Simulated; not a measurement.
**What KCaF3 (model cell, started as cubic perovskite with Ca in the octahedra) distorts into**

Which phase does KCaF3 (model cell, started as cubic perovskite with Ca in the octahedra) fall into along its unstable mode, and how much energy does it gain?

Program: an electronic-structure code. Level of theory: DFT LDA, scalar-relativistic, plane waves, PAW. Results are calculated unless marked as measured.

The structure was built from a prototype and need not be the compound's stable phase.

**1. Starting point**

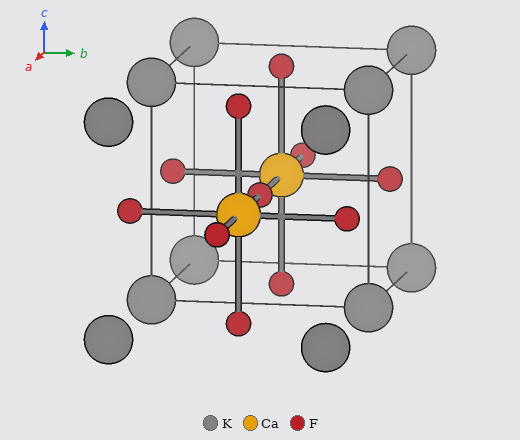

Start, viewed slightly off an axis; potassium grey, calcium orange, fluorine red. 2×1×1 cells are drawn. Some periodic images of atoms are drawn too.

**2. The dispersion**

The cell comes from relaxations at this level that are not shown. Stability and thermal properties need the whole zone. Linear response on a 4×4×4 q mesh gives force constants as far as a supercell of that size would, and the tensors from the zone-centre run are typed in so that the long-range dipole term is interpolated apart.

input.yaml

```yaml
crystal:
  lattice:
    - [4.3207109843, 0.0, 0.0]
    - [0.0, 4.3207109843, 0.0]
    - [0.0, 0.0, 4.3207109843]
  atoms:
    - { symbol: K, position: [0.0, 0.0, 0.0] }
    - { symbol: Ca, position: [0.5, 0.5, 0.5] }
    - { symbol: F, position: [0.5, 0.5, 0.0] }
    - { symbol: F, position: [0.5, 0.0, 0.5] }
    - { symbol: F, position: [0.0, 0.5, 0.5] }
kpoints:
  mp_grid: { grid: [8, 8, 8] }
hamiltonian:
  xc: lda
scf:
  occupations: { method: fixed }
output:
  eigenvalues: true
phonons:
  method: dfpt
  qmesh: [4, 4, 4]
  temperatures: { t_max: 1000, t_step: 50 }
  qpath:
    path:
      - [[0.0, 0.0, 0.0], [0.0, 0.5, 0.0], [0.5, 0.5, 0.0], [0.0, 0.0, 0.0], [0.5, 0.5, 0.5], [0.0, 0.5, 0.0]]
      - [[0.5, 0.5, 0.5], [0.5, 0.5, 0.0]]
    npoints: 10
  non_analytic_term:
    high_frequency_dielectric_tensor: [[2.1384, 0.0, 0.0], [0.0, 2.1384, 0.0], [0.0, 0.0, 2.1384]]
    born_effective_charges:
      - { species: K, tensor: [[1.1867, 0.0, 0.0], [0.0, 1.1867, 0.0], [0.0, 0.0, 1.1867]] }
      - { species: Ca, tensor: [[2.343, 0.0, 0.0], [0.0, 2.343, 0.0], [0.0, 0.0, 2.343]] }
      - { species: F, tensor: [[-0.9112, 0.0, 0.0], [0.0, -0.9112, 0.0], [0.0, 0.0, -1.7073]] }
      - { species: F, tensor: [[-0.9112, 0.0, 0.0], [0.0, -1.7073, 0.0], [0.0, 0.0, -0.9112]] }
      - { species: F, tensor: [[-1.7073, 0.0, 0.0], [0.0, -0.9112, 0.0], [0.0, 0.0, -0.9112]] }
    source: "zone-centre run at this cell"
```

Command:

```bash
$ dft run input.yaml --threads 4 --pin off --max-ram 14336MiB --backend cpu --events-out ev --progress --plain --runs-dir out
```

Numbers of over 12 decimals in the logs are rounded to 6 here.

The log of the run:

```text
Engine: dft, aarch64-unknown-linux-gnu
Pseudopotentials: kind: paw
Pseudopotential: K, paw, valence charge 9, recommended cutoff 420 eV (normal), K.paw
Pseudopotential: Ca, paw, valence charge 10, recommended cutoff 420 eV (normal), Ca.paw
Pseudopotential: F, paw, valence charge 7, recommended cutoff 420 eV (normal), F.paw
Functional definition: SPW92
  exchange = slater_x
  correlation = pw_c
Crystal: 5 atoms, lattice volume = 80.661 Å³
Basis set: ecut = 420 eV, 1575 PW (Γ), exchange–correlation on 60×60×60 points (8 copies of the dense FFT grid, shifted against one another)
Bands: 25, of which v1, the nominal top of the filled ones, is band 20 counted from 1 (19 counted from 0)
Symmetry: 48 space group operations
k-points: 35 of 512
Non-local potential: K, projectors of the file, l = 0: 3, l = 1: 2, l = 2: 2
Non-local potential: Ca, projectors of the file, l = 0: 3, l = 1: 2, l = 2: 2
Non-local potential: F, projectors of the file, l = 0: 2, l = 1: 2, l = 2: 1
PAW form: soft (Blöchl's): semilocal exchange-correlation on the pseudo side does not see the compensation charge
PAW frozen core: K, regenerated for the run's functional, and the local potential with it (the file was generated under x = pbe(κ = 0.804, μ = 0.219515), c = pbe(β = 0.066725))
PAW frozen core: Ca, regenerated for the run's functional, and the local potential with it (the file was generated under x = pbe(κ = 0.804, μ = 0.219515), c = pbe(β = 0.066725))
PAW frozen core: F, regenerated for the run's functional, and the local potential with it (the file was generated under x = pbe(κ = 0.804, μ = 0.219515), c = pbe(β = 0.066725))
PAW one-centre angular grid: K, 110 points (default); XC on 64 Gauss nodes
PAW one-centre angular grid: Ca, 110 points (default); XC on 64 Gauss nodes
PAW one-centre angular grid: F, 110 points (default); XC on 64 Gauss nodes
Initial density: superposition of atomic densities (neutral atoms: chi_scale 0, normalization atom), corrected by the library's trained network
Initial wavefunctions: pseudopotential atomic-orbital guess
Functional: x = slater, c = lda
SCF iter   1: F=—  HF=-5659.179344 eV  |F-HF|=—  |Δ(HF+E_count)|=         —  Δρ=1.76e-2  dr2=1.82e-1  ethr=1.77e-3  ⟨swp⟩=4.9  Hψ=3515  notcnv=0  defer=71
preconditioner: auto → Resta (q_TF=auto, 2.427 Å⁻¹)  ε∞=3.0  [insulator: Δε(μ)=6.017 eV  Ē_g=18.187 eV  n_scr=18 (ndim 8)  ℏωp=25.5 eV  f_vac=0.081  ε∞_Penn≈3.0]
SCF iter   2: F=—  HF=-5659.130656 eV  |F-HF|=—  |Δ(HF+E_count)|=   4.87e-2  Δρ=5.79e-3  dr2=9.38e-3  ethr=4.55e-4  ⟨swp⟩=2.1  Hψ=1670  notcnv=0  defer=80
SCF iter   3: F=—  HF=-5659.127930 eV  |F-HF|=—  |Δ(HF+E_count)|=   2.73e-3  Δρ=2.15e-3  dr2=2.10e-3  ethr=2.35e-5  ⟨swp⟩=2.1  Hψ=1338  notcnv=0  defer=97
SCF iter   4: F=—  HF=-5659.127330 eV  |F-HF|=—  |Δ(HF+E_count)|=   5.99e-4  Δρ=3.80e-4  dr2=8.17e-5  ethr=5.26e-6  ⟨swp⟩=3.1  Hψ=1526  notcnv=0  defer=99
SCF iter   5: F=—  HF=-5659.127320 eV  |F-HF|=—  |Δ(HF+E_count)|=   1.06e-5  Δρ=4.12e-5  dr2=1.34e-6  ethr=2.04e-7  ⟨swp⟩=2.0  Hψ=1518  notcnv=0  defer=80
SCF iter   6: F=—  HF=-5659.127319 eV  |F-HF|=—  |Δ(HF+E_count)|=   8.58e-7  Δρ=4.61e-6  dr2=2.55e-8  ethr=3.35e-9  ⟨swp⟩=2.2  Hψ=1398  notcnv=0  defer=48
SCF iter   7: F=—  HF=-5659.127319 eV  |F-HF|=—  |Δ(HF+E_count)|=   2.07e-9  Δρ=1.01e-6  dr2=1.51e-9  ethr=6.37e-11  ⟨swp⟩=2.9  Hψ=1608  notcnv=0  defer=48
SCF iter   8: F=—  HF=-5659.127319 eV  |F-HF|=—  |Δ(HF+E_count)|=  1.82e-10  Δρ=3.25e-7  dr2=5.63e-11  ethr=3.77e-12  ⟨swp⟩=2.0  Hψ=1242  notcnv=0  defer=48
SCF iter   9: F=-5659.127319 eV  HF=-5659.127319 eV  |F-HF|=0.00e0  |Δ(HF+E_count)|=  3.64e-12  Δρ=3.32e-8  dr2=6.85e-13  ethr=1.00e-12  ⟨swp⟩=11.6  Hψ=5821  notcnv=0
SCF 1 converged in 9 iterations: F = -5659.127319 eV  dr2 = 6.85e-13
  greatest PAW one-centre occupation: 0.996 electrons in one spin orbital (limit 2), on the Ca atom at site 1 (counted from 0), in its partial waves of l = 0
NSCF: frozen V_eff on 35 k-points
NSCF: frozen V_eff on 125 k-points
DFPT response loops at q = (0, 0, 0) (fractional): preconditioner auto → none (the input reference at scf.mixing.eps_inf says where Resta's filter doesn't serve); β = 0.50; Broyden in place of MSR1
NSCF: frozen V_eff on 400 k-points
DFPT response loops at q = (0, 0, 0.25) (fractional): mixed as the last ones told, above
NSCF: frozen V_eff on 250 k-points
DFPT response loops at q = (0, 0, -0.5) (fractional): preconditioner auto → Resta (q_TF=auto, 2.427 Å⁻¹)  ε∞=3.1 (no band partly filled); β = 1.00, the filter's whole step (`scf.mixing.beta` (0.50) is not read by the response loops at its default; to damp them type it under 1.00, their step now; it binds the ground state too); Broyden in place of MSR1
NSCF: frozen V_eff on 640 k-points
DFPT response loops at q = (0, 0.25, 0.25) (fractional): preconditioner auto → none (the input reference at scf.mixing.eps_inf says where Resta's filter doesn't serve); β = 0.50; Broyden in place of MSR1
NSCF: frozen V_eff on 400 k-points
DFPT response loops at q = (0, 0.25, -0.5) (fractional): mixed as the last ones told, above
NSCF: frozen V_eff on 250 k-points
DFPT response loops at q = (0, -0.5, -0.5) (fractional): mixed as the last ones told, above
NSCF: frozen V_eff on 1024 k-points
DFPT response loops at q = (0.25, 0.25, 0.25) (fractional): mixed as the last ones told, above
NSCF: frozen V_eff on 640 k-points
DFPT response loops at q = (0.25, 0.25, -0.5) (fractional): mixed as the last ones told, above
NSCF: frozen V_eff on 400 k-points
DFPT response loops at q = (0.25, -0.5, -0.5) (fractional): mixed as the last ones told, above
NSCF: frozen V_eff on 250 k-points
DFPT response loops at q = (-0.5, -0.5, -0.5) (fractional): mixed as the last ones told, above
SCF converged after 9 iterations
Free energy (F): -5659.127319 eV
Harris-Foulkes:  -5659.127319 eV  (|F-HF|=0.00e0)
Internal energy: -5659.127319 eV  (E = F + TS)
E sigma→0 (E₀):  -5659.127319 eV
Fermi energy:    1.544479 eV
--- Per-component energies (eV) ---
  E_band       = -338.338126
  E_kinetic    = 1151.599570
  E_local      = -3106.111503  (includes V_loc(G=0)·N_el)
  E_nonlocal   = 309.725861
  E_hartree    = 1122.011109
  E_xc         = -504.815399
  E_vxc        = -639.907548  (∫ρ·V_xc dr)
  E_paw        = -2121.684986  (= ΣΔE_a)
  E_vpaw       = -297.672764  (= ΣTr[D̂ρ^β])
  E_aug_tail   = 0.006043  (compensation charges beyond the density's cutoff)
  E_ewald      = -2510.738434
  E_core_change = 0.880421  (= ΣΔE_core)
  E_smearing   = -0.000000  (= −TS)
  E_closure    = -0.000000  (closes the sum)
  Σ components = -5659.127319   (vs F -5659.127319, Δ=0.00e0)
--- Band table (eV; the first three rows and the last of 35) ---
  k-point 0: bands = [... 16 lower, 1.0821, 1.4414, 1.4414, 1.4414, 7.8552, 10.5977, 10.5977, 10.5977, ... 1 higher]
  k-point 1: bands = [... 16 lower, 1.0569, 1.2526, 1.4280, 1.4280, 8.0789, 10.6541, 10.7237, 10.7237, ... 1 higher]
  k-point 2: bands = [... 16 lower, 0.9689, 0.9977, 1.4003, 1.4003, 8.6751, 10.8053, 11.0047, 11.0535, ... 1 higher]
  k-point 34: bands = [... 16 lower, 0.0520, 1.5445, 1.5445, 1.5445, 11.4399, 11.4399, 11.4399, 12.1453, ... 1 higher]
--- Phonons (Γ-DFPT): 4 representative perturbations + reference (Σ response iterations 12) ---
  ASR residual: 1.290e-5 → 0.000e0 eV/Å²; symmetrization residual: 3.597e-6 eV/Å²
  ASR residual per site (eV/Å²): 1.11e-5 1.29e-5 6.21e-6 6.21e-6 6.21e-6
  Γ frequencies (cm⁻¹): -65.61 -65.61 -65.61 -14.95 -14.95 -14.95 0.00 0.00 0.00 173.75 173.75 173.75 471.51 471.51 471.51
--- Phonons (arbitrary-q DFPT): 10 irreducible q on the 4×4×4 mesh ---
  q = [0.0000, 0.0000, 0.0000] (star 1, of the zone-centre solve; hermiticity 6.27e-7, symmetrization 5.91e-13): -65.61 -65.61 -65.61 -14.95 -14.95 -14.95 -0.00 -0.00 0.00 173.75 173.75 173.75 471.51 471.51 471.51
  q = [0.0000, 0.0000, 0.2500] (star 6, 9 solved perturbations in 1560 linear systems a pass and spin channel, the states on 200 of 512 k-point pairs; hermiticity 7.35e-7, symmetrization 1.26e-13): -59.33 -59.33 -18.70 -18.70 36.36 64.12 64.12 92.84 139.47 163.41 163.41 274.80 471.33 471.33 532.46
  q = [0.0000, 0.0000, -0.5000] (star 3, 9 solved perturbations in 975 linear systems a pass and spin channel, the states on 125 of 512 k-point pairs; hermiticity 4.32e-7, symmetrization 1.98e-13): -50.14 -50.14 -28.18 -28.18 53.21 102.21 102.21 112.69 145.22 145.22 148.80 366.33 471.15 471.15 487.63
  q = [0.0000, 0.2500, 0.2500] (star 12, 9 solved perturbations in 2460 linear systems a pass and spin channel, the states on 320 of 512 k-point pairs; hermiticity 6.12e-7, symmetrization 2.90e-14): -78.21 -59.83 -49.86 25.13 58.35 59.42 99.89 112.70 154.10 154.26 251.52 271.00 457.18 471.15 536.12
  q = [0.0000, 0.2500, -0.5000] (star 12, 15 solved perturbations on 200 of 512 k-point pairs; hermiticity 4.30e-7, symmetrization 1.06e-14): -88.43 -55.42 -45.47 -33.26 49.84 94.93 114.27 122.27 138.00 176.94 249.26 353.13 444.48 470.97 513.91
  q = [0.0000, -0.5000, -0.5000] (star 3, 9 solved perturbations in 975 linear systems a pass and spin channel, the states on 125 of 512 k-point pairs; hermiticity 4.87e-7, symmetrization 4.11e-14): -111.33 -71.15 -71.15 30.04 83.53 83.53 125.60 129.42 129.42 197.73 340.02 340.02 428.07 470.79 507.92
  q = [0.2500, 0.2500, 0.2500] (star 8, 4 solved perturbations in 1376 linear systems a pass and spin channel, the states on 512 of 512 k-point pairs; hermiticity 3.91e-7, symmetrization 6.67e-14): -79.54 -72.15 -72.15 -30.73 -30.73 57.89 141.40 141.40 160.77 244.20 244.20 267.64 456.92 456.92 541.06
  q = [0.2500, 0.2500, -0.5000] (star 12, 9 solved perturbations in 2460 linear systems a pass and spin channel, the states on 320 of 512 k-point pairs; hermiticity 3.61e-7, symmetrization 1.19e-13): -92.07 -83.05 -66.46 -47.40 -35.25 42.78 148.70 165.46 180.34 234.80 249.11 343.32 440.07 456.66 528.04
  q = [0.2500, -0.5000, -0.5000] (star 6, 9 solved perturbations in 1560 linear systems a pass and spin channel, the states on 200 of 512 k-point pairs; hermiticity 3.12e-7, symmetrization 2.82e-13): -111.98 -88.01 -88.01 -39.69 -39.69 -25.89 172.37 172.37 195.54 233.63 333.24 333.24 427.93 449.16 524.22
  q = [-0.5000, -0.5000, -0.5000] (star 1, 4 solved perturbations in 350 linear systems a pass and spin channel, the states on 125 of 512 k-point pairs; hermiticity 1.03e-7, symmetrization 1.68e-13): -112.62 -112.62 -112.62 -49.13 -49.13 -49.13 193.81 193.81 193.81 325.95 325.95 325.95 427.79 427.79 523.08
  sum rule: each row above includes the acoustic sum rule's correction from the zone centre's row sums; it moved no ω² by more than (0.30 cm⁻¹)²
  mesh force constants: q→R imaginary residual 7.55e-19; ASR residual 1.290e-5 → 0.000e0 eV/Å²; symmetrization residual 1.066e-14 eV/Å²
  interpolated dispersion: 63 rows × 15 modes
  density of states and harmonic sums: on the 16×16×16 q-mesh, interpolated from the force constants of a 4×4×4 supercell (with the dipole–dipole term of supplied tensors)
  largest difference from the sums on the solved wave vectors: F 9.69e-2 eV, S 1.21e-4 and C_V 2.38e-5 eV/K
  zero-point energy: 0.167737 eV/cell   skipped modes (ω ≤ 0): 686, of them read as no rigid motion or as one in doubt: 683 (4.098e0 modes/cell left out, lowest -112.62 cm⁻¹)   left out of the sums: 2.73e-1 of the cell's modes: C_V's classical limit lies that fraction below 3 k_B per atom; for a crystal, a wire or a layer, F and S can be off by more, and a phonons.interpolated_qmesh denser along its periods is the remedy for the sampling
```

It took 12 min on 4 threads of Arm Neoverse V1, shared host; peak memory 2.4 GiB.

This step gave:

```
gap on the k-mesh                                       : 6.311 eV
volume per atom                                         : 16.13 Å³
sum-rule residual before enforcement                    : 1.29e-5 eV/Å²
lowest frequency on the path                            : -112.6 cm⁻¹
point group                                             : m-3m
highest frequency on the path or at a solved wavevector : 555.6 cm⁻¹
highest optical mode at the zone centre (no LO-TO term) : 471.5 cm⁻¹
lowest optical zone-centre mode                         : -65.61 cm⁻¹
lowest mode on the q mesh (acoustic modes at Γ apart)   : -112.6 cm⁻¹
```

Frequencies (cm⁻¹) solved at each irreducible wavevector; negative means imaginary. Frequencies by wavevector, by row:

```tsv
q in reciprocal lattice units	star	mode 1	mode 2	mode 3	mode 4	mode 13	mode 14	mode 15
0 0 0	1	-65.6	-65.6	-65.6	-14.9	471.5	471.5	471.5
0 0 0.25	6	-59.3	-59.3	-18.7	-18.7	471.3	471.3	532.5
0 0 -0.5	3	-50.1	-50.1	-28.2	-28.2	471.1	471.1	487.6
0 0.25 0.25	12	-78.2	-59.8	-49.9	25.1	457.2	471.1	536.1
0 0.25 -0.5	12	-88.4	-55.4	-45.5	-33.3	444.5	471	513.9
0 -0.5 -0.5	3	-111.3	-71.2	-71.2	30	428.1	470.8	507.9
0.25 0.25 0.25	8	-79.5	-72.2	-72.2	-30.7	456.9	456.9	541.1
0.25 0.25 -0.5	12	-92.1	-83	-66.5	-47.4	440.1	456.7	528
0.25 -0.5 -0.5	6	-112	-88	-88	-39.7	427.9	449.2	524.2
-0.5 -0.5 -0.5	1	-112.6	-112.6	-112.6	-49.1	427.8	427.8	523.1
```

Interpolated from a 4×4×4 q mesh, with the LO-TO term (at Γ the limit along the path; where Γ stands inside the path, tables give the limit on arrival). Phonon branches along the path, in cm⁻¹:

```tsv
point	branch 1	branch 2	branch 3	branch 4	branch 12	branch 13	branch 14	branch 15
Γ	-66	-66	-15	-15	212	472	472	556
X	-50	-50	-28	-28	366	471	471	488
M	-111	-71	-71	30	340	428	471	508
Γ	-66	-66	-15	-15	212	472	472	556
R	-113	-113	-113	-49	326	428	428	523
X	-50	-50	-28	-28	366	471	471	488
jump to R	-113	-113	-113	-49	326	428	428	523
M	-111	-71	-71	30	340	428	471	508
```

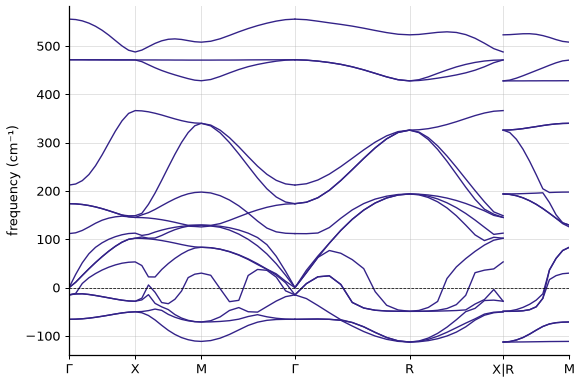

Phonon branches along the path.

Symmetry leaves 10 wavevectors to solve. The lowest mode among them, the acoustic zeros apart, lies at q = (-0.5, -0.5, -0.5) and is imaginary, 112.6i cm⁻¹, so the energy falls along it.

**3. The mode frozen in, largest atomic shift 0 Å**

The mode followed lies at q = (0.25, -0.5, -0.5) with frequency 112.0i cm⁻¹, one of the unstable modes though not the softest. At small amplitude the distorted cell has space group no. 140 by a symmetry search on the positions. The undistorted cell that holds it gives the zero of energy on the same k mesh.

System of this step: KCaF3 (model cell, started as cubic perovskite with Ca in the octahedra). The structure is cubic, space group Pm-3m (No. 221). Conventional cell: a = 4.321 Å, b = 4.321 Å, c = 4.321 Å, α = 90.00°, β = 90.00°, γ = 90.00°. Nearest to K lie 12 F at 3.06 Å. Ca has 6 F at 2.16 Å nearest. Nearest to F lie 2 Ca at 2.16 Å and 4 K at 3.06 Å. Nearest to F lie 2 Ca at 2.16 Å and 4 K at 3.06 Å. Farther neighbours and most contacts between anions are not listed.

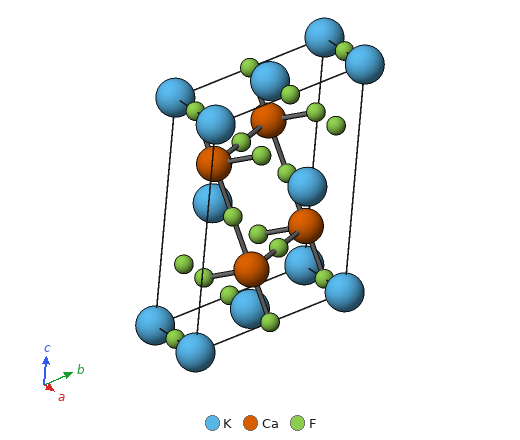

The cell of this step (potassium blue, calcium orange, fluorine green). Some periodic images of atoms are drawn too.

input.yaml

```yaml
crystal:
  lattice:
    - [0.0, -4.3207109843, -4.3207109843]
    - [0.0, -4.3207109843, 4.3207109843]
    - [-8.6414219686, -4.3207109843, 0.0]
  atoms:
    - { symbol: K, position: [0.5, 0.5, 0.0] }
    - { symbol: K, position: [0.0, 0.0, 0.0] }
    - { symbol: K, position: [0.25, 0.25, 0.5] }
    - { symbol: K, position: [0.75, 0.75, 0.5] }
    - { symbol: Ca, position: [0.375, 0.875, 0.25] }
    - { symbol: Ca, position: [0.875, 0.375, 0.25] }
    - { symbol: Ca, position: [0.125, 0.625, 0.75] }
    - { symbol: Ca, position: [0.625, 0.125, 0.75] }
    - { symbol: F, position: [0.125, 0.125, 0.25] }
    - { symbol: F, position: [0.625, 0.625, 0.25] }
    - { symbol: F, position: [0.875, 0.875, 0.75] }
    - { symbol: F, position: [0.375, 0.375, 0.75] }
    - { symbol: F, position: [0.125, 0.625, 0.25] }
    - { symbol: F, position: [0.625, 0.125, 0.25] }
    - { symbol: F, position: [0.875, 0.375, 0.75] }
    - { symbol: F, position: [0.375, 0.875, 0.75] }
    - { symbol: F, position: [0.25, 0.75, 0.5] }
    - { symbol: F, position: [0.75, 0.25, 0.5] }
    - { symbol: F, position: [0.0, 0.5, 1.0] }
    - { symbol: F, position: [0.5, 0.0, 1.0] }
kpoints:
  mp_grid: { grid: [4, 4, 4] }
hamiltonian:
  xc: lda
scf:
  occupations: { method: gaussian, width: 0.02 }
output:
  forces: true
  stress: true
  eigenvalues: true
```

The log of the run:

```text
[...]
Crystal: 20 atoms, lattice volume = 322.646 Å³
Basis set: ecut = 420 eV, 6309 PW (Γ)
Bands: 100, of which v1, the nominal top of the filled ones, is band 80 counted from 1 (79 counted from 0)
Symmetry: 64 space group operations
[...]
k-points: 13 of 64
[...]
k-point 0: bands = [... 76 lower, 1.4415, 1.4415, 1.5375, 1.5375, 7.8553, 10.0141, 10.5978, 10.5978, ... 9 higher]
  k-point 1: bands = [... 76 lower, 1.4893, 1.4893, 1.5331, 1.5424, 8.0789, 9.4652, 10.6542, 10.7238, ... 9 higher]
  k-point 2: bands = [... 76 lower, 1.5312, 1.5445, 1.5445, 1.5446, 8.6751, 8.6751, 10.8054, 10.8054, ... 9 higher]
  k-point 12: bands = [... 76 lower, 1.3448, 1.3448, 1.4856, 1.4856, 10.1664, 10.1664, 10.8986, 10.8986, ... 9 higher]
[key lines of the parts left out:]
SCF converged after 7 iterations
Free energy (F): -22636.509769 eV
Fermi energy:    4.699938 eV
P = ⅓ Tr σ = -0.0057 GPa (-0.057 kbar)
```

Run time: 7 s. Hardware: 4 threads; peak memory 1 GiB; 27 s of CPU time.

Numbers from this step:

```
pressure                         : -0.005724 GPa
energy from the undistorted cell : 0 meV/atom
```

At this level the gap is 6.31 eV on the k-mesh of the self-consistent run, which can miss the band edges.

(Part 1 of 2 ends here.)

[Logs are printed without paths, hosts, clocks, repeated set-up lines and the standing remarks that a program may print on its own settings, such as how far it seeks lower states.]

[Hosts, paths, dates, database ids (printed as entryN), source tags and the programs' standing remarks are cut or masked in the printed files.]
